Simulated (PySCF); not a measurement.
```xyz
19

C     1.8778    1.4315   -0.0479
S     2.5231    0.0495    0.9531
Si    2.4190   -1.5371   -0.4739
O     0.9683   -1.5777   -1.1978
Si   -0.6377   -1.5308   -1.3387
O    -1.0586   -0.2040   -0.4398
C    -2.3156    0.1948   -0.2577
C    -2.4069    1.3960    0.6396
O    -3.2450   -0.3637   -0.7713
H     2.5588    1.6376   -0.8676
H     1.8150    2.2926    0.6087
H     0.8945    1.1680   -0.4223
H     3.3244   -1.2763   -1.5836
H     2.6179   -2.7508    0.2925
H    -0.8909   -1.2620   -2.7430
H    -1.2057   -2.7243   -0.7389
H    -1.8946    2.2339    0.1705
H    -1.9060    1.1812    1.5810
H    -3.4475    1.6508    0.8147
```

Geometry: GFN2-xTB.

Theory: B3LYP/6-31G*, SCF density, gas phase, non-relativistic in PySCF 2.14.0.

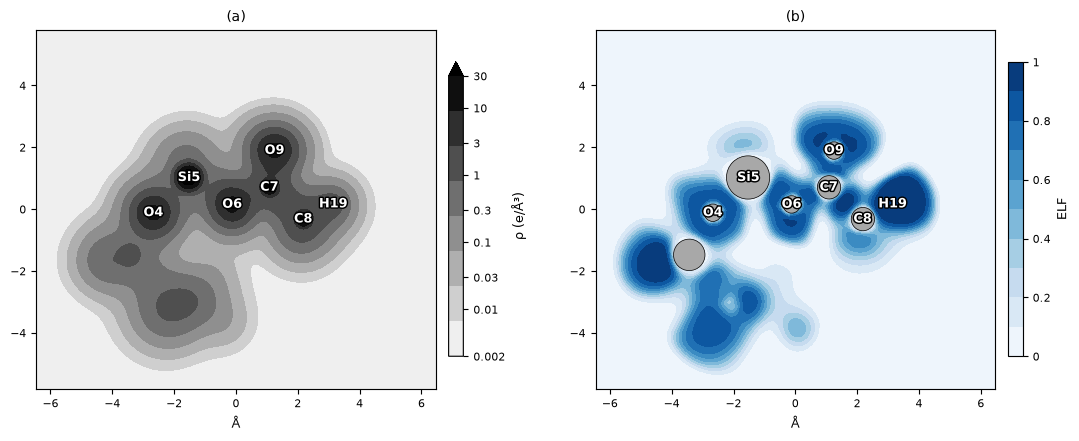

C₃H₁₀O₃SSi₂. (a) total electron density; (b) electron localisation function on the plane of atoms C8, C7 and O9. Grey discs cover the atomic cores in the ELF map.

Q: Interpret the plot.

A:
- The section cuts through O, Si, C and H sites.
- C–O (1.20 Å): ρ at the midpoint is about 3.4 e/Å³; the ELF peaks at about 0.85 between the atoms (a short, multiple covalent bond).
- C–C (1.50 Å): the density is about 1.8 e/Å³ at the midpoint; the ELF peaks at about 0.95 between the atoms: a shared electron pair.
- Si–O (1.61 Å): the density is about 1.2 e/Å³ at the midpoint; the ELF peaks at about 0.85 between the atoms, as expected for a short, strongly polar bond.
- C–H (1.09 Å): ρ at the midpoint is about 2 e/Å³; the ELF climbs to about 1 towards the hydrogen, as it does in any bond to H: an ordinary covalent bond to hydrogen.
- C–O (1.33 Å): ρ at the midpoint is about 2.5 e/Å³; the ELF peaks at about 0.90 between the atoms, as expected for a shared but strongly polarised pair.
- The ELF also peaks beside S2, O4 and O9, away from the bonds: lone-pair regions.

The B3LYP/6-31G* NMR shielding run behind this (19 atoms in its input) took 39 s (wall time) on one thread of Arm Neoverse V1, with a peak memory of 0.86 GiB. The host was shared with other jobs.
